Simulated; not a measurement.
# CdHClO: one candidate structure, part 2 of 3

Where does CdHClO go from the start given, CaGaSiH type (P3m1, No. 156)?

DFT r2SCAN, scalar-relativistic, plane waves, PAW.

**3. Rough relaxation on the coarse mesh**

input.yaml

```yaml
crystal:
  lattice:
    - [3.9498022522, 0.0, 0.0]
    - [-1.9749011261, 3.4206290903, 0.0]
    - [0.0, 0.0, 4.5983014975]
  atoms:
    - { symbol: Cd, position: [0.3333333333, 0.6666666667, 0.0] }
    - { symbol: H, position: [0.0, 0.0, 0.5568] }
    - { symbol: Cl, position: [0.6666666667, 0.3333333333, 0.4337] }
    - { symbol: O, position: [0.0, 0.0, 0.925] }
basis:
  ecutwfc: 500
kpoints:
  mp_grid: { grid: [6, 6, 4] }
hamiltonian:
  xc: r2scan
scf:
  occupations: { method: gaussian, width: 0.1 }
  lower_state_search: "off"
output:
  forces: true
  stress: true
  eigenvalues: true
relax:
  adjacent_minimum: "off"
  f_tol: 0.04
  max_steps: 70
  cell: { stress_tol: 0.4 }
```

The run is started by

```
$ dft run input.yaml --threads 1 --pin off --max-ram 2560MiB --backend cpu --events-out ev --progress --plain --runs-dir out
```

Log:

```text
Warning: RAYON_NUM_THREADS=1 ignored (pool sized by the plan → 1); use --threads N
Engine: dft, aarch64-unknown-linux-gnu
Pseudopotentials: kind: paw
Pseudopotential: Cd, paw, valence charge 20, recommended cutoff 500 eV (meta_gga), Cd.paw
Pseudopotential: H, paw, valence charge 1, recommended cutoff 500 eV (meta_gga), H.paw
Pseudopotential: Cl, paw, valence charge 7, recommended cutoff 500 eV (meta_gga), Cl.paw
Pseudopotential: O, paw, valence charge 6, recommended cutoff 500 eV (meta_gga), O.paw
Functional definition: r2SCAN
  parameter k0 = 0.174
  parameter k1 = 0.065
  parameter a1 = 4.9479
  exchange = r2scan_x(k0 = k0, k1 = k1, a1 = a1)
  correlation = r2scan_c
Crystal: 4 atoms, lattice volume = 62.127 Å³
Basis set: ecut = 500 eV, 1535 PW (Γ), exchange–correlation on 120×120×144 points (64 copies of the dense FFT grid, shifted against one another)
Bands: 21, of which v1, the nominal top of the filled ones, is band 17 counted from 1 (16 counted from 0)
Symmetry: 6 space group operations
Space group: P3m1 (ITA 156), of the structure as read, at distance tolerance 4.0e-5 Å
k-points: 24 of 144 (time reversal used)
Non-local potential: Cd, projectors of the file, l = 0: 3, l = 1: 2, l = 2: 2, l = 3: 1
Non-local potential: H, projectors of the file, l = 0: 2, l = 1: 1
Non-local potential: Cl, projectors of the file, l = 0: 2, l = 1: 2, l = 2: 2
Non-local potential: O, projectors of the file, l = 0: 2, l = 1: 2, l = 2: 1
PAW form: soft (Blöchl's): semilocal exchange-correlation on the pseudo side does not see the compensation charge
PAW frozen core: Cd, regenerated for the run's functional (the file was generated under x = pbe(κ = 0.804, μ = 0.2195149727645171), c = pbe(β = 0.06672455060314922))
PAW frozen core: Cl, regenerated for the run's functional (the file was generated under x = pbe(κ = 0.804, μ = 0.2195149727645171), c = pbe(β = 0.06672455060314922))
PAW frozen core: O, regenerated for the run's functional (the file was generated under x = pbe(κ = 0.804, μ = 0.2195149727645171), c = pbe(β = 0.06672455060314922))
PAW one-centre angular grid: Cd, 590 points (default); XC on 160 Gauss nodes
PAW one-centre angular grid: H, 302 points (default); XC on 160 Gauss nodes
PAW one-centre angular grid: Cl, 302 points (default); XC on 160 Gauss nodes
PAW one-centre angular grid: O, 302 points (default); XC on 160 Gauss nodes
Initial density: superposition of atomic densities (neutral atoms: chi_scale 0, normalization atom), corrected by the library's trained network
Initial wavefunctions: pseudopotential atomic-orbital guess
Functional: x = r2scan, c = r2scan; τ floored in thin density (d = 2e-4 eV/Å³)
SCF iter   1: F=-9935.305880 eV  HF=-9935.311896 eV  |F-HF|=6.02e-3  |Δ(HF+E_count)|=         —  Δρ=9.52e-3  dr2=5.87e-2  dr2_τ=4.72e-2  ethr=1.77e-3  ⟨swp⟩=5.2  Hψ=2250  notcnv=0
preconditioner: auto → Resta (q_TF=auto, 2.468 Å⁻¹)  ε∞=4.9  [insulator: Δε(μ)=1.421 eV  Ē_g=12.130 eV  σ=0.100 eV  W_gap=1.00  n_scr=20 (ndim 8)  ℏωp=24.0 eV  f_vac=0.020  D(μ)=0.00/eV (n_scr^D=0)  ε∞_Penn≈4.9]
SCF iter   2: F=-9935.331576 eV  HF=-9935.333329 eV  |F-HF|=1.75e-3  |Δ(HF+E_count)|=   2.14e-2  Δρ=5.71e-3  dr2=8.75e-3  dr2_τ=3.07e-3  ethr=1.73e-4  ⟨swp⟩=2.0  Hψ=1200  notcnv=0
SCF iter   3: F=-9935.333216 eV  HF=-9935.334138 eV  |F-HF|=9.22e-4  |Δ(HF+E_count)|=   8.09e-4  Δρ=2.62e-3  dr2=3.37e-3  dr2_τ=3.54e-4  ethr=2.57e-5  ⟨swp⟩=2.0  Hψ=912  notcnv=0
SCF iter   4: F=-9935.334087 eV  HF=-9935.334109 eV  |F-HF|=2.20e-5  |Δ(HF+E_count)|=   2.90e-5  Δρ=4.90e-4  dr2=1.26e-4  dr2_τ=9.86e-6  ethr=9.92e-6  ⟨swp⟩=1.5  Hψ=677  notcnv=0
SCF iter   5: F=-9935.334127 eV  HF=-9935.334131 eV  |F-HF|=4.17e-6  |Δ(HF+E_count)|=   2.18e-5  Δρ=1.36e-4  dr2=1.10e-5  dr2_τ=1.81e-6  ethr=3.72e-7  ⟨swp⟩=2.0  Hψ=876  notcnv=0
SCF iter   6: F=-9935.334133 eV  HF=-9935.334133 eV  |F-HF|=1.70e-7  |Δ(HF+E_count)|=   1.96e-6  Δρ=3.44e-5  dr2=8.68e-7  dr2_τ=4.93e-8  ethr=3.23e-8  ⟨swp⟩=2.5  Hψ=800  notcnv=0
SCF iter   7: F=-9935.334133 eV  HF=-9935.334133 eV  |F-HF|=2.24e-8  |Δ(HF+E_count)|=   1.24e-7  Δρ=1.08e-5  dr2=8.02e-8  dr2_τ=3.48e-9  ethr=2.94e-10  ⟨swp⟩=5.1  Hψ=2217  notcnv=0
SCF 1 converged in 7 iterations: F = -9935.334133 eV  dr2 = 8.02e-8
relax step   1: F+E_penalty+E_count = -9935.33413330 eV  Δ(F+E_penalty+E_count) = +0.000e0 eV  max|allowed force component| = 3.630e0 eV/Å  Δτ_max = 0.0000 Å  P = -11.688 GPa  Ω = 62.127 Å³  (7 SCF iters, dr2 threshold 1.00e-7 eV, accepted)
Crystal: 4 atoms, lattice volume = 58.776 Å³
Basis set: ecut = 500 eV, 1475 PW (Γ), exchange–correlation on 120×120×144 points (64 copies of the dense FFT grid, shifted against one another)
Initial density: handed on by an earlier stage of this run
Initial wavefunctions: those handed on with the density
iter 1 solved again at ethr=1.79e-4 eV; its pass at ethr=3.10e-3 eV (dr2=6.09e-2 eV) is discarded
SCF iter   1: F=-9936.957060 eV  HF=-9936.861416 eV  |F-HF|=9.56e-2  |Δ(HF+E_count)|=         —  Δρ=1.77e-2  dr2=6.07e-2  dr2_τ=9.64e-1  ethr=1.79e-4  ⟨swp⟩=1.0  Hψ=2932  notcnv=0
preconditioner: auto → Resta (q_TF=auto, 2.490 Å⁻¹)  ε∞=4.6  [insulator: Δε(μ)=1.948 eV  Ē_g=12.994 eV  σ=0.100 eV  W_gap=1.00  n_scr=20 (ndim 8)  ℏωp=24.7 eV  f_vac=0.014  D(μ)=0.00/eV (n_scr^D=0)  ε∞_Penn≈4.6]
SCF iter   2: F=-9936.978801 eV  HF=-9936.975087 eV  |F-HF|=3.71e-3  |Δ(HF+E_count)|=   1.14e-1  Δρ=8.96e-3  dr2=1.66e-2  dr2_τ=2.23e-3  ethr=1.78e-4  ⟨swp⟩=2.6  Hψ=1025  notcnv=0
SCF iter   3: F=-9936.981349 eV  HF=-9936.981946 eV  |F-HF|=5.97e-4  |Δ(HF+E_count)|=   6.86e-3  Δρ=2.14e-3  dr2=1.99e-3  dr2_τ=1.81e-4  ethr=4.89e-5  ⟨swp⟩=2.0  Hψ=1009  notcnv=0
SCF iter   4: F=-9936.982099 eV  HF=-9936.982124 eV  |F-HF|=2.56e-5  |Δ(HF+E_count)|=   1.78e-4  Δρ=1.01e-3  dr2=4.18e-4  dr2_τ=5.42e-5  ethr=5.87e-6  ⟨swp⟩=2.0  Hψ=932  notcnv=0
SCF iter   5: F=-9936.982143 eV  HF=-9936.982196 eV  |F-HF|=5.28e-5  |Δ(HF+E_count)|=   7.18e-5  Δρ=4.39e-4  dr2=1.21e-4  dr2_τ=1.42e-5  ethr=1.23e-6  ⟨swp⟩=2.0  Hψ=928  notcnv=0
SCF iter   6: F=-9936.982233 eV  HF=-9936.982233 eV  |F-HF|=6.26e-7  |Δ(HF+E_count)|=   3.63e-5  Δρ=1.34e-4  dr2=9.83e-6  dr2_τ=4.04e-7  ethr=3.55e-7  ⟨swp⟩=2.0  Hψ=641  notcnv=0
SCF iter   7: F=-9936.982236 eV  HF=-9936.982236 eV  |F-HF|=1.01e-7  |Δ(HF+E_count)|=   3.06e-6  Δρ=3.20e-5  dr2=6.22e-7  dr2_τ=4.97e-8  ethr=2.89e-8  ⟨swp⟩=2.4  Hψ=891  notcnv=0
SCF iter   8: F=-9936.982236 eV  HF=-9936.982236 eV  |F-HF|=9.22e-9  |Δ(HF+E_count)|=   2.34e-7  Δρ=6.68e-6  dr2=3.18e-8  dr2_τ=1.67e-9  ethr=1.18e-9  ⟨swp⟩=5.0  Hψ=2205  notcnv=0
SCF 2 converged in 8 iterations: F = -9936.982236 eV  dr2 = 3.18e-8
relax step   2: F+E_penalty+E_count = -9936.98223582 eV  Δ(F+E_penalty+E_count) = -1.648e0 eV  max|allowed force component| = 5.229e0 eV/Å  Δτ_max = 0.1949 Å  P = -9.228 GPa  Ω = 58.776 Å³  energy of the carried Pulay correction = +1.272e-3 eV  (8 SCF iters, dr2 threshold 4.00e-7 eV, accepted)
Crystal: 4 atoms, lattice volume = 57.111 Å³
Basis set: ecut = 500 eV, 1439 PW (Γ), exchange–correlation on 120×120×144 points (64 copies of the dense FFT grid, shifted against one another)
iter 1 solved again at ethr=1.13e-3 eV; its pass at ethr=3.10e-3 eV (dr2=3.84e-1 eV) is discarded
SCF iter   1: F=-9938.187917 eV  HF=-9938.462295 eV  |F-HF|=2.74e-1  |Δ(HF+E_count)|=         —  Δρ=3.33e-2  dr2=3.86e-1  dr2_τ=1.32e0  ethr=1.13e-3  ⟨swp⟩=1.0  Hψ=2974  notcnv=0
preconditioner: auto → Resta (q_TF=auto, 2.502 Å⁻¹)  ε∞=4.2  [insulator: Δε(μ)=2.415 eV  Ē_g=14.090 eV  σ=0.100 eV  W_gap=1.00  n_scr=20 (ndim 8)  ℏωp=25.1 eV  f_vac=0.022  D(μ)=0.00/eV (n_scr^D=0)  ε∞_Penn≈4.2]
SCF iter   2: F=-9938.394739 eV  HF=-9938.394704 eV  |F-HF|=3.50e-5  |Δ(HF+E_count)|=   6.76e-2  Δρ=1.19e-2  dr2=3.01e-2  dr2_τ=1.67e-2  ethr=1.13e-3  ⟨swp⟩=2.7  Hψ=1033  notcnv=0
SCF iter   3: F=-9938.400346 eV  HF=-9938.398688 eV  |F-HF|=1.66e-3  |Δ(HF+E_count)|=   3.98e-3  Δρ=6.35e-3  dr2=8.32e-3  dr2_τ=1.02e-3  ethr=8.84e-5  ⟨swp⟩=2.0  Hψ=981  notcnv=0
SCF iter   4: F=-9938.401103 eV  HF=-9938.400825 eV  |F-HF|=2.78e-4  |Δ(HF+E_count)|=   2.14e-3  Δρ=2.69e-3  dr2=1.57e-3  dr2_τ=1.77e-4  ethr=2.45e-5  ⟨swp⟩=1.4  Hψ=657  notcnv=0
SCF iter   5: F=-9938.401324 eV  HF=-9938.401295 eV  |F-HF|=2.90e-5  |Δ(HF+E_count)|=   4.70e-4  Δρ=5.80e-4  dr2=7.91e-5  dr2_τ=8.61e-6  ethr=4.61e-6  ⟨swp⟩=2.0  Hψ=870  notcnv=0
SCF iter   6: F=-9938.401343 eV  HF=-9938.401342 eV  |F-HF|=1.21e-6  |Δ(HF+E_count)|=   4.74e-5  Δρ=8.06e-5  dr2=2.50e-6  dr2_τ=2.24e-7  ethr=2.33e-7  ⟨swp⟩=2.0  Hψ=809  notcnv=0
SCF iter   7: F=-9938.401344 eV  HF=-9938.401344 eV  |F-HF|=1.57e-8  |Δ(HF+E_count)|=   1.51e-6  Δρ=1.14e-5  dr2=5.41e-8  dr2_τ=7.86e-9  ethr=1.18e-9  ⟨swp⟩=6.8  Hψ=2456  notcnv=0
SCF 3 converged in 7 iterations: F = -9938.401344 eV  dr2 = 5.41e-8
relax step   3: F+E_penalty+E_count = -9938.40134354 eV  Δ(F+E_penalty+E_count) = -1.419e0 eV  max|allowed force component| = 1.194e0 eV/Å  Δτ_max = 0.1964 Å  P = -2.008 GPa  Ω = 57.111 Å³  energy of the carried Pulay correction = +1.931e-3 eV  (7 SCF iters, dr2 threshold 4.00e-7 eV, accepted)
[... 12 lines left out ...]
relax step   4: F+E_penalty+E_count = -9938.59238831 eV  Δ(F+E_penalty+E_count) = -1.910e-1 eV  max|allowed force component| = 2.301e-1 eV/Å  Δτ_max = 0.1950 Å  P = +0.873 GPa  Ω = 56.404 Å³  energy of the carried Pulay correction = +2.216e-3 eV  (7 SCF iters, dr2 threshold 4.00e-7 eV, accepted)
[... 12 lines left out ...]
relax step   5: F+E_penalty+E_count = -9938.66566756 eV  Δ(F+E_penalty+E_count) = -7.328e-2 eV  max|allowed force component| = 7.684e-1 eV/Å  Δτ_max = 0.0544 Å  P = +1.097 GPa  Ω = 57.881 Å³  energy of the carried Pulay correction = +1.623e-3 eV  (7 SCF iters, dr2 threshold 4.00e-7 eV, accepted)
[... 12 lines left out ...]
relax step   6: F+E_penalty+E_count = -9938.68122547 eV  Δ(F+E_penalty+E_count) = -1.556e-2 eV  max|allowed force component| = 2.110e0 eV/Å  Δτ_max = 0.0643 Å  P = -0.431 GPa  Ω = 58.478 Å³  energy of the carried Pulay correction = +1.388e-3 eV  (7 SCF iters, dr2 threshold 4.00e-7 eV, accepted)
[... 12 lines left out ...]
relax step   7: F+E_penalty+E_count = -9938.74638461 eV  Δ(F+E_penalty+E_count) = -6.516e-2 eV  max|allowed force component| = 1.689e-1 eV/Å  Δτ_max = 0.0435 Å  P = -0.108 GPa  Ω = 59.581 Å³  energy of the carried Pulay correction = +9.601e-4 eV  (7 SCF iters, dr2 threshold 4.00e-7 eV, accepted)
[... 11 lines left out ...]
relax step   8: F+E_penalty+E_count = -9938.74981463 eV  Δ(F+E_penalty+E_count) = -3.430e-3 eV  max|allowed force component| = 1.751e-1 eV/Å  Δτ_max = 0.0336 Å  P = +0.503 GPa  Ω = 60.060 Å³  energy of the carried Pulay correction = +7.764e-4 eV  (6 SCF iters, dr2 threshold 4.00e-7 eV, accepted)
[... 11 lines left out ...]
relax step   9: F+E_penalty+E_count = -9938.75052783 eV  Δ(F+E_penalty+E_count) = -7.132e-4 eV  max|allowed force component| = 3.563e-2 eV/Å  Δτ_max = 0.0085 Å  P = -0.012 GPa  Ω = 60.574 Å³  energy of the carried Pulay correction = +5.808e-4 eV  (6 SCF iters, dr2 threshold 4.00e-7 eV, accepted)
Basis set: ecut = 500 eV, 1543 PW (Γ), exchange–correlation on 108×108×160 points (64 copies of the dense FFT grid, shifted against one another)
Initial wavefunctions: pseudopotential atomic-orbital guess (no wavefunctions were taken with the density)
iter 1 solved again at ethr=1.64e-7 eV; its pass at ethr=3.10e-3 eV (dr2=5.59e-5 eV) is discarded
SCF iter   1: F=-9938.751426 eV  HF=-9938.751186 eV  |F-HF|=2.40e-4  |Δ(HF+E_count)|=         —  Δρ=4.08e-4  dr2=8.89e-6  dr2_τ=7.26e-5  ethr=1.64e-7  ⟨swp⟩=3.3  Hψ=3856  notcnv=0
preconditioner: auto → Resta (q_TF=auto, 2.478 Å⁻¹)  ε∞=3.9  [insulator: Δε(μ)=3.038 eV  Ē_g=14.320 eV  σ=0.100 eV  W_gap=1.00  n_scr=22 (ndim 8)  ℏωp=24.3 eV  f_vac=0.083  D(μ)=0.00/eV (n_scr^D=0)  ε∞_Penn≈3.9]
SCF iter   2: F=-9938.751433 eV  HF=-9938.751390 eV  |F-HF|=4.27e-5  |Δ(HF+E_count)|=   2.04e-4  Δρ=2.10e-4  dr2=2.55e-6  dr2_τ=9.05e-6  ethr=2.61e-8  ⟨swp⟩=2.0  Hψ=912  notcnv=0
SCF iter   3: F=-9938.751437 eV  HF=-9938.751436 eV  |F-HF|=3.73e-7  |Δ(HF+E_count)|=   4.61e-5  Δρ=4.49e-5  dr2=4.84e-7  dr2_τ=2.70e-7  ethr=7.50e-9  ⟨swp⟩=2.0  Hψ=880  notcnv=0
SCF iter   4: F=-9938.751437 eV  HF=-9938.751437 eV  |F-HF|=1.22e-8  |Δ(HF+E_count)|=   6.14e-7  Δρ=5.38e-6  dr2=8.23e-9  dr2_τ=3.22e-9  ethr=1.42e-9  ⟨swp⟩=2.0  Hψ=815  notcnv=0
SCF iter   5: F=-9938.751437 eV  HF=-9938.751437 eV  |F-HF|=1.26e-9  |Δ(HF+E_count)|=   1.21e-8  Δρ=1.59e-6  dr2=1.30e-9  dr2_τ=2.38e-10  ethr=7.53e-12  ⟨swp⟩=5.0  Hψ=1815  notcnv=0
SCF 10 converged in 5 iterations: F = -9938.751437 eV  dr2 = 1.30e-9
relax step  10: F+E_penalty+E_count = -9938.75143677 eV  Δ(F+E_penalty+E_count) = -9.089e-4 eV  max|allowed force component| = 3.563e-2 eV/Å  Δτ_max = 0.0000 Å  P = +0.042 GPa  Ω = 60.574 Å³  stress off target by 5.40e-2 GPa  SCF on the basis re-selected at this cell (its energy is not comparable with the rows above)  (5 SCF iters)
basis re-selected at this cell: Δ(F+E_penalty+E_count) = -9.089e-4 eV, ΔP = +0.053 GPa vs the last step (what re-selecting the basis moved, of the pressure what is left beyond the Pulay correction that the steps carried, after the strain that the cell walked since its last selection, with what the two solves' SCF thresholds leave and, on support functions, any second-order correction that the steps lacked; it is no measure of the basis error at this ecutwfc). The dense FFT grid was sized anew with the basis: this SCF ran on 27×27×40 points, the steps before it on 30×30×36, so part of this shift can come from that change (see relax.cell in the input reference). This SCF's stress stands 5.40e-2 GPa from its target on what of the cell is left free (relax.cell.stress_tol is 4.00e-1 GPa) and its largest allowed force component is 3.56e-2 eV/Å (relax.f_tol is 4.00e-2 eV/Å): within both
SCF converged after 5 iterations
Free energy (F): -9938.751437 eV
Harris-Foulkes:  -9938.751437 eV  (|F-HF|=1.26e-9)
Internal energy: -9938.751437 eV  (E = F + TS)
E sigma→0 (E₀):  -9938.751437 eV
Fermi energy:    6.334141 eV
--- Per-component energies (eV) ---
  E_band       = -572.061469
  E_kinetic    = 856.528242
  E_local      = -4797.190194  (includes V_loc(G=0)·N_el)
  E_nonlocal   = 114.887569
  E_hartree    = 2158.914275
  E_xc         = -353.853594
  E_vxc        = -497.394758  (∫ρ·V_xc dr)
  E_paw        = -4935.896120  (= ΣΔE_a)
  E_vpaw       = -598.415800  (= ΣTr[D̂ρ^β])
  E_aug_tail   = 0.000630  (compensation charges beyond the density's cutoff)
  E_vtau       = 31.694106  (kinetic-family band-sum trace: ∫τ·v_τ [+ j·A + Jᵃ·Aᵃ] dr)
  E_ewald      = -2981.409125
  E_core_change = -0.733118  (= ΣΔE_core)
  E_smearing   = -0.000000  (= −TS)
  E_closure    = -0.000000  (closes the sum)
  Σ components = -9938.751437   (vs F -9938.751437, Δ=0.00e0)
--- Forces (eV/Å), atoms counted from 1 ---
  atom   1  Cd     0.00000000     0.00000000     0.03563975
  atom   2  H      0.00000000     0.00000000    -0.03128840
  atom   3  Cl    -0.00000000     0.00000000    -0.03145747
  atom   4  O      0.00000000    -0.00000000     0.02714711
  max |Σ_I F_I| component: 4.10e-5 eV/Å
--- Stress (GPa, compression-positive) ---
        0.035660       0.000000       0.000000
        0.000000       0.035660      -0.000000
        0.000000      -0.000000       0.054010
  P = ⅓ Tr σ = 0.0418 GPa (0.418 kbar)
--- Band table (eV; the first three rows and the last of 24) ---
  k-point 0: bands = ["-97.7951", "-58.0269", "-57.9609", "-57.9609", "-14.1517", "-9.2720", "-2.2837", "-1.8737", "-1.8737", "-1.2468", "-1.2468", "-0.0119", "3.2388", "4.0714", "4.0714", "4.5922", "4.5922", "7.8518", "12.0629", "15.8103", "16.3418"]
  k-point 1: bands = ["-97.7951", "-58.0269", "-57.9609", "-57.9609", "-14.1432", "-9.3066", "-2.1777", "-1.8712", "-1.8712", "-1.2488", "-1.2488", "0.0834", "2.7162", "3.9877", "3.9877", "4.6896", "4.6896", "8.6893", "11.9354", "15.5589", "16.2889"]
  k-point 2: bands = ["-97.7951", "-58.0269", "-57.9609", "-57.9609", "-14.1347", "-9.3410", "-2.0698", "-1.8688", "-1.8688", "-1.2507", "-1.2507", "0.2217", "2.2163", "3.9225", "3.9225", "4.7686", "4.7686", "9.7897", "11.3782", "15.9770", "16.2584"]
  k-point 23: bands = ["-97.7950", "-58.0265", "-57.9632", "-57.9630", "-14.0224", "-8.8736", "-1.8698", "-1.5139", "-1.3785", "-1.2855", "-1.2772", "0.2816", "1.6325", "1.9103", "2.6408", "3.5227", "4.8142", "11.3291", "12.8958", "14.3651", "15.2835"]
--- Relaxed structure (9 steps of the walk, 9 accepted, 1 SCFs on fresh bases) ---
  F+E_penalty+E_count = -9938.75143677 eV   max|allowed force component| = 3.563e-2 eV/Å   (the final SCF, on the basis selected at the relaxed cell)
  cell:  # Å, volume = 60.5739 Å³
    - [3.667800823138296, -2.087229863347667e-17, -1.7926397474488866e-33]
    - [-1.833900411569148, 3.176408688859239, 4.999280428124793e-33]
    - [-2.086964741239208e-33, 5.5155496732750505e-33, 5.199284626237629]
  atoms:
    - { symbol: Cd, position: [0.3333333333333333, 0.6666666666666667, 0.023249533324511375] }
    - { symbol: H, position: [-3.3970832514808263e-34, -3.929507033738177e-34, 0.6783491929571235] }
    - { symbol: Cl, position: [0.6666666666666666, 0.3333333333333333, 0.3494814218823649] }
    - { symbol: O, position: [-5.487110761687107e-35, -9.935201365899211e-34, 0.8644198518360002] }
```

It took 84 s on 1 thread of Arm Neoverse V2, shared host; peak memory 0.49 GiB.

Relaxation path:

```
step  E - E(step 1) (eV/cell)  largest force component (eV/Å)  pressure (GPa)  volume (Å³)
   1                   0.0000                          3.6298          -11.69        62.13
   2                  -1.6481                          5.2288           -9.23        58.78
   3                  -3.0672                          1.1943           -2.01        57.11
   4                  -3.2583                          0.2301            0.87        56.40
   5                  -3.3315                          0.7684            1.10        57.88
   6                  -3.3471                          2.1102           -0.43        58.48
   7                  -3.4123                          0.1689           -0.11        59.58
   8                  -3.4157                          0.1752            0.50        60.06
   9                  -3.4164                          0.0356           -0.01        60.57
  10                  -3.4173                          0.0356            0.04        60.57
```

Step 1 is the start. Step 10 repeats the geometry before it on a plane-wave basis chosen anew for that cell, so its energy need not be comparable with the rows above.

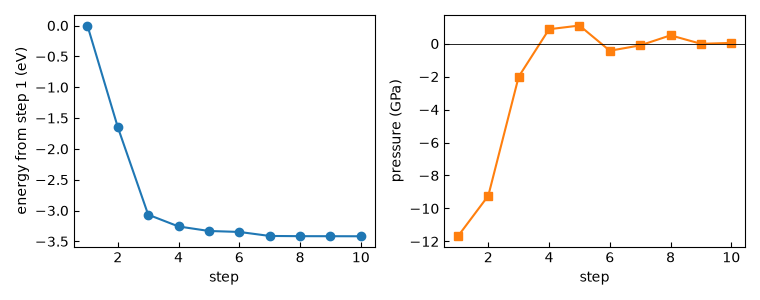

Energy and pressure along the relaxation.

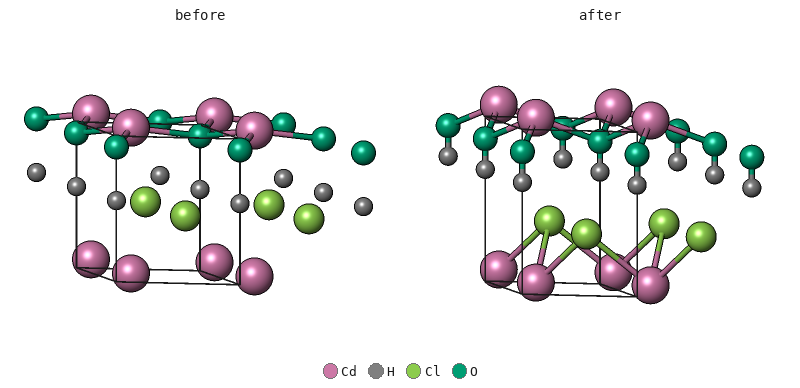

The structure before (left) and after (right) the relaxation, drawn at the same scale.

|  | before | after | change |
| --- | --- | --- | --- |
| a (Å) | 3.950 | 3.668 | -7.1 % |
| b (Å) | 3.950 | 3.668 | -7.1 % |
| c (Å) | 4.598 | 5.199 | +13.1 % |
| volume (Å³/atom) | 15.53 | 15.14 | -2.5 % |
| shortest distance (Å) | 1.693 | 0.967 | -42.9 % |
| space group (0.01 Å) | P3m1 | P3m1 | same |

The run keeps the 6 symmetry operations of the start, so it could not have lowered the symmetry.

(Continued in part 3 of 3.)
